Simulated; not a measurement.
# Run report: GeH4OF, geometry relaxation

The run: geometry relaxation of GeH4OF, multiplicity 2. Method and program: UKS B3LYP-D4/def2-SVP.

The input holds or restrains some coordinates. It belongs to a series of runs on one base structure; here: pulled along the bonds that form and break, towards end A. Figures and captions count atoms from 1; the log counts them from 0 in places.

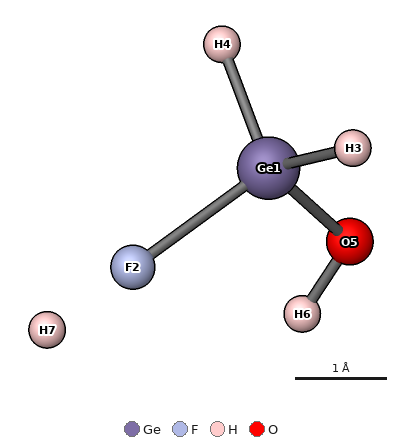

**Figure 1.** The input geometry (ball-and-stick view, seen at a tilt; atoms are numbered from 1 in the order of the input). Sticks mark near contacts. Bond lengths as drawn: F–Ge 1.93 Å, Ge–H 1.55 Å, Ge–O 1.77 Å and H–O 1.01 Å.

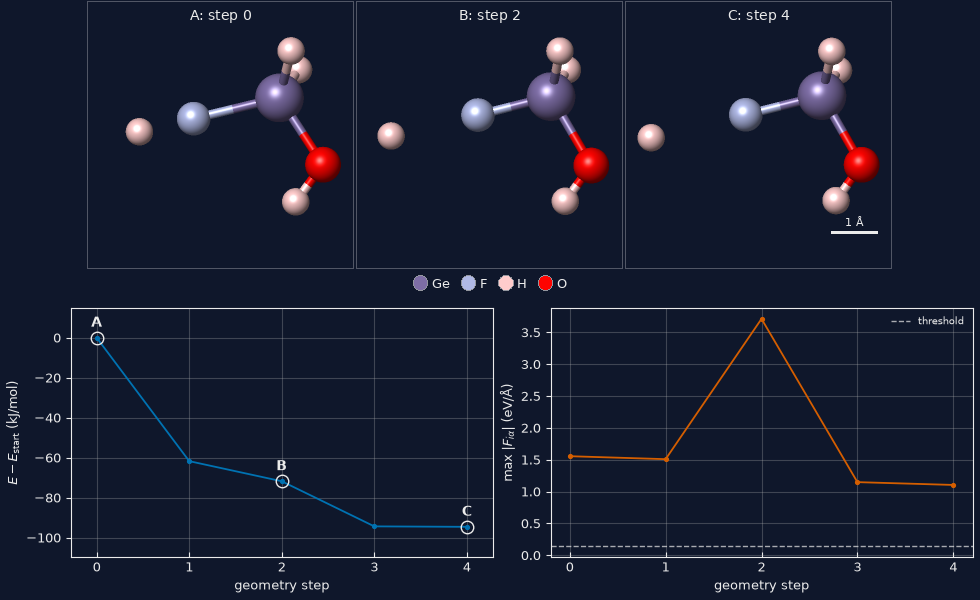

**Figure 2.** Frames of the restrained relaxation (ball-and-stick view, seen on its broad side) above the curves, on which the letters mark them (the first geometry is step 0 here and step 1 in the log).

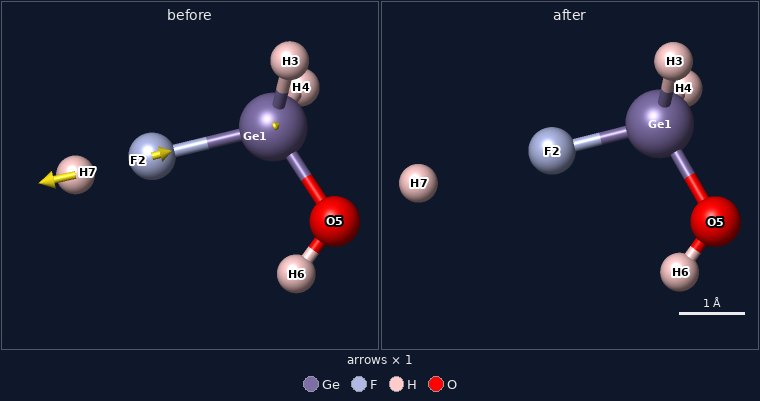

**Figure 3.** Before (left) and after (right) the restrained relaxation, at one scale (ball-and-stick view, seen on its broad side). The yellow arrows give the displacements, at true length. The atom that moves furthest after the best rigid fit is H7 (0.59 Å). Largest moves by element: H 0.59 Å, F 0.32 Å, Ge 0.11 Å, O 0.03 Å. Among the contacts that change: Ge1–F2 1.930 → 1.717 Å, O5–H6 1.010 → 0.968 Å, Ge1–H3 1.550 → 1.536 Å, Ge1–O5 1.769 → 1.774 Å. Among the angles that change: H3–Ge1–H4 109.5° → 115.5°, F2–Ge1–O5 109.5° → 105.8°, Ge1–O5–H6 109.5° → 112.6°. The energy falls by 94.6 kJ/mol in 4 geometry steps. Largest force component: 1.6 eV/Å at the start, 1.1 eV/Å at the end. (Atoms are counted from 1 in the order of the input.)

The input that produced these results follows, with the program's output.

Input file:
```yaml
crystal:
  periodic: [false, false, false]
  atoms:
    - { symbol: Ge, position_ang: [0.0, 0.0, 0.0] }
    - { symbol: F, position_ang: [0.0, 0.0, 1.93] }
    - { symbol: H, position_ang: [1.4616, 0.0, -0.5162] }
    - { symbol: H, position_ang: [-0.73, 1.2648, -0.5162] }
    - { symbol: O, position_ang: [-0.8337, -1.4443, -0.5894] }
    - { symbol: H, position_ang: [-1.2883, -1.91, 0.183] }
    - { symbol: H, position_ang: [0.0, 0.0, 3.15] }
magnetization:
  spin_polarized: true
  initial_magnetization: 1
basis:
  gaussian: { orbitals: def2-SVP }
hamiltonian:
  xc: b3lyp
  dispersion: d4
relax:
  f_tol: 0.15
  max_steps: 25
  restrain:
    - { distance: [1, 6], at: 2.12, k: 30.0 }
    - { distance: [0, 1], at: 1.68, k: 30.0 }
```

Launched with:
```bash
dft run input.yaml --threads 2 --pin off --max-ram 3072MiB --backend cpu --events-out ev --progress --plain --runs-dir out
```

Log:
```
The last accepted step is kept in [file] (removed where the run ends without a failure and the disk answers)
Engine: dft, aarch64-unknown-linux-gnu
Functional definition: B3LYP
  parameter a0 = 0.2
  parameter ax = 0.72
  parameter ac = 0.81
  exchange = (1 - a0 - ax)*slater_x + ax*b88_x + a0*exact_x
  correlation = (1 - ac)*vwn_rpa_c + ac*lyp_c
843 factors; integrals over basis functions are off by at most 3.8e-4 eV
mean field evaluation 1: about -61329.6870 eV, gradient 4.0e1 eV
mean field evaluation 2: about -61309.3730 eV, gradient 8.1e1 eV
mean field evaluation 4: about -61335.1534 eV, gradient 6.2e0 eV
mean field evaluation 8: about -61335.2844 eV, gradient 1.1e-1 eV
mean field evaluation 16: about -61335.2845 eV, gradient 4.1e-5 eV
mean field -61335.28454602 eV, -2254.0301325171 hartree, gradient 4.1e-5 eV, S^2 0.754707; 0 other end points of the search recorded, 0 dependent functions left out
the calculation of the forces begins
reference -61335.28479643 eV, -2254.0301417197 hartree; 27, 26 occupied and 53, 54 virtual orbitals, 843 factors
relax step   1: F+E_penalty+E_count = -61335.42621750 eV  Δ(F+E_penalty+E_count) = +0.000e0 eV  max|allowed force component| = 1.556e0 eV/Å  E_restraint = 13.08750000 eV  max|allowed force component, restraints' pulls added| = 3.532e1 eV/Å  Δτ_max = 0.0000 Å  (28 SCF iters, accepted)
  distance F 1 - H 6 = 1.2200 Å
  distance Ge 0 - F 1 = 1.9300 Å
these checks for a lower state are left out or cut short: starts, cluster_reference, orbital_swaps, neighbouring_geometries, increment
843 factors; integrals over basis functions are off by at most 5.6e-4 eV
mean field -61335.91953548 eV, -2254.0534679493 hartree, gradient 2.6e-5 eV, S^2 0.751063; 0 other end points of the search recorded, 0 dependent functions left out
the calculation of the forces begins
reference -61335.91978720 eV, -2254.0534772000 hartree; 27, 26 occupied and 53, 54 virtual orbitals, 843 factors
relax step   2: F+E_penalty+E_count = -61336.06582473 eV  Δ(F+E_penalty+E_count) = -6.396e-1 eV  max|allowed force component| = 1.510e0 eV/Å  E_restraint = 4.48034749 eV  max|allowed force component, restraints' pulls added| = 2.080e1 eV/Å  Δτ_max = 0.1949 Å  (35 SCF iters, accepted)
  distance F 1 - H 6 = 1.5841 Å
  distance Ge 0 - F 1 = 1.7870 Å
these checks for a lower state are left out or cut short: starts, cluster_reference, orbital_swaps, neighbouring_geometries, increment
843 factors; integrals over basis functions are off by at most 8.6e-4 eV
mean field evaluation 32: about -61336.0244 eV, gradient 1.3e-5 eV
mean field -61336.02438682 eV, -2254.0573211651 hartree, gradient 1.3e-5 eV, S^2 0.750303; 0 other end points of the search recorded, 0 dependent functions left out
the calculation of the forces begins
reference -61336.02464347 eV, -2254.0573305970 hartree; 27, 26 occupied and 53, 54 virtual orbitals, 843 factors
relax step   3: F+E_penalty+E_count = -61336.17006790 eV  Δ(F+E_penalty+E_count) = -1.042e-1 eV  max|allowed force component| = 3.713e0 eV/Å  E_restraint = 0.43352261 eV  max|allowed force component, restraints' pulls added| = 5.470e0 eV/Å  Δτ_max = 0.1949 Å  (30 SCF iters, accepted)
  distance F 1 - H 6 = 1.9531 Å
  distance Ge 0 - F 1 = 1.6477 Å
these checks for a lower state are left out or cut short: starts, cluster_reference, orbital_swaps, neighbouring_geometries, increment
843 factors; integrals over basis functions are off by at most 7.4e-4 eV
mean field -61336.26165831 eV, -2254.0660407315 hartree, gradient 6.5e-5 eV, S^2 0.750194; 0 other end points of the search recorded, 0 dependent functions left out
the calculation of the forces begins
reference -61336.26191871 eV, -2254.0660503009 hartree; 27, 26 occupied and 53, 54 virtual orbitals, 843 factors
relax step   4: F+E_penalty+E_count = -61336.40391699 eV  Δ(F+E_penalty+E_count) = -2.338e-1 eV  max|allowed force component| = 1.149e0 eV/Å  E_restraint = 0.02096532 eV  max|allowed force component, restraints' pulls added| = 1.705e-1 eV/Å  Δτ_max = 0.1976 Å  (27 SCF iters, accepted)
  distance F 1 - H 6 = 2.1227 Å
  distance Ge 0 - F 1 = 1.7173 Å
these checks for a lower state are left out or cut short: starts, cluster_reference, orbital_swaps, neighbouring_geometries, increment
843 factors; integrals over basis functions are off by at most 7.4e-4 eV
mean field -61336.26408410 eV, -2254.0661298776 hartree, gradient 6.5e-5 eV, S^2 0.750191; 0 other end points of the search recorded, 0 dependent functions left out
the calculation of the forces begins
reference -61336.26434483 eV, -2254.0661394592 hartree; 27, 26 occupied and 53, 54 virtual orbitals, 843 factors
relax step   5: F+E_penalty+E_count = -61336.40628021 eV  Δ(F+E_penalty+E_count) = -2.363e-3 eV  max|allowed force component| = 1.105e0 eV/Å  E_restraint = 0.02147445 eV  max|allowed force component, restraints' pulls added| = 3.095e-2 eV/Å  Δτ_max = 0.0160 Å  (26 SCF iters, accepted)
  distance F 1 - H 6 = 2.1277 Å
  distance Ge 0 - F 1 = 1.7170 Å
843 factors; integrals over basis functions are off by at most 7.4e-4 eV
mean field -61336.26408410 eV, -2254.0661298776 hartree, gradient 6.5e-5 eV, S^2 0.750191; 1 other end points of the search recorded, 0 dependent functions left out
the calculation of the forces begins
reference -61336.26434483 eV, -2254.0661394592 hartree; 27, 26 occupied and 53, 54 virtual orbitals, 843 factors
Total energy: -61336.40654094 eV, -2254.0713650700 hartree
Atom 0 at     0.011476     0.021431    -0.106621 Å, force     0.010379     0.011222    -1.104626 eV/Å
Atom 1 at    -0.003191     0.015615     1.610351 Å, force    -0.004249     0.003836     0.892534 eV/Å
Atom 2 at     1.473697    -0.042349    -0.572274 Å, force    -0.013251    -0.004166    -0.010442 eV/Å
Atom 3 at    -0.772349     1.267155    -0.553869 Å, force    -0.003006    -0.000637     0.004806 eV/Å
Atom 4 at    -0.815456    -1.467482    -0.601796 Å, force     0.025048    -0.030952     0.024367 eV/Å
Atom 5 at    -1.292595    -1.888291     0.127415 Å, force    -0.015228     0.023810    -0.029510 eV/Å
Atom 6 at     0.008018     0.004421     3.737994 Å, force     0.000307    -0.003112     0.222870 eV/Å
Dipole moment:    -0.032409     0.075160    -0.139096 e Å
```

Trajectory as extended XYZ (Å, eV, eV/Å), 5 frames, from step=1 to step=5:
```
7
Properties=species:S:1:pos:R:3:forces:R:3 step=1 energy=-61335.42622
Ge    0.0000    0.0000    0.0000    0.4099   0.6767  -0.3742
F     0.0000    0.0000    1.9300   -0.0484  -0.0619  -0.8229
H     1.4616    0.0000   -0.5162   -0.0288  -0.1203   0.0897
H    -0.7300    1.2648   -0.5162   -0.0866   0.0061   0.1194
O    -0.8337   -1.4443   -0.5894   -1.0174  -1.2604   1.5559
H    -1.2883   -1.9100    0.1830    0.7647   0.7538  -1.5367
H     0.0000    0.0000    3.1500    0.0066   0.0059   0.9688
7
Properties=species:S:1:pos:R:3:forces:R:3 step=2 energy=-61336.06582
Ge    0.0037    0.0070   -0.0262    0.1661   0.2691  -0.2553
F    -0.0007   -0.0005    1.7608   -0.0516  -0.0574  -1.5095
H     1.4651   -0.0036   -0.5165   -0.0332  -0.1472   0.1444
H    -0.7346    1.2685   -0.5155   -0.1011  -0.0315   0.1853
O    -0.8396   -1.4550   -0.5799   -0.2661  -0.3004   0.8806
H    -1.2844   -1.9056    0.1735    0.2874   0.2709  -0.6516
H     0.0000   -0.0001    3.3449   -0.0015  -0.0034   1.2063
7
Properties=species:S:1:pos:R:3:forces:R:3 step=3 energy=-61336.17007
Ge    0.0070    0.0127   -0.0609    0.0648   0.1375  -3.7130
F    -0.0021   -0.0015    1.5867   -0.0482  -0.0509   3.4960
H     1.4666   -0.0083   -0.5128    0.1461  -0.1346  -0.1134
H    -0.7390    1.2689   -0.5104   -0.1715   0.1231  -0.0735
O    -0.8411   -1.4581   -0.5700   -0.0040  -0.1004   0.0063
H    -1.2819   -1.9029    0.1687    0.0137   0.0275  -0.0655
H     0.0000   -0.0003    3.5398   -0.0009  -0.0023   0.4631
7
Properties=species:S:1:pos:R:3:forces:R:3 step=4 energy=-61336.40392
Ge    0.0088    0.0234   -0.1026    0.0413   0.0144  -1.1488
F    -0.0032    0.0065    1.6145   -0.0110   0.0144   0.8682
H     1.4703   -0.0436   -0.5726   -0.0118  -0.0029   0.0106
H    -0.7674    1.2696   -0.5613   -0.0092   0.0099   0.0406
O    -0.8271   -1.4574   -0.6045    0.0116  -0.0419   0.0212
H    -1.2786   -1.8954    0.1305   -0.0211   0.0079  -0.0196
H     0.0068    0.0074    3.7372    0.0001  -0.0017   0.2277
7
Properties=species:S:1:pos:R:3:forces:R:3 step=5 energy=-61336.40628
Ge    0.0115    0.0214   -0.1066    0.0104   0.0112  -1.1046
F    -0.0032    0.0156    1.6104   -0.0042   0.0038   0.8925
H     1.4737   -0.0423   -0.5723   -0.0133  -0.0042  -0.0104
H    -0.7723    1.2672   -0.5539   -0.0030  -0.0006   0.0048
O    -0.8155   -1.4675   -0.6018    0.0250  -0.0310   0.0244
H    -1.2926   -1.8883    0.1274   -0.0152   0.0238  -0.0295
H     0.0080    0.0044    3.7380    0.0003  -0.0031   0.2229
```

Key numbers:

- outcome: converged under the restraints of the input
- total energy: −61336.4065 eV
- mean-field energy: −61336.2643 eV
- ⟨S²⟩: 0.750
- largest force (length of the vector) at the end, held atoms and coordinates included: 1.105 eV/Å
- hardware: 2 threads of Arm Neoverse V1, 24 GiB of memory available, shared host
- wall time: 14 s (CPU time 26 s)
- peak memory: 0.21 GiB
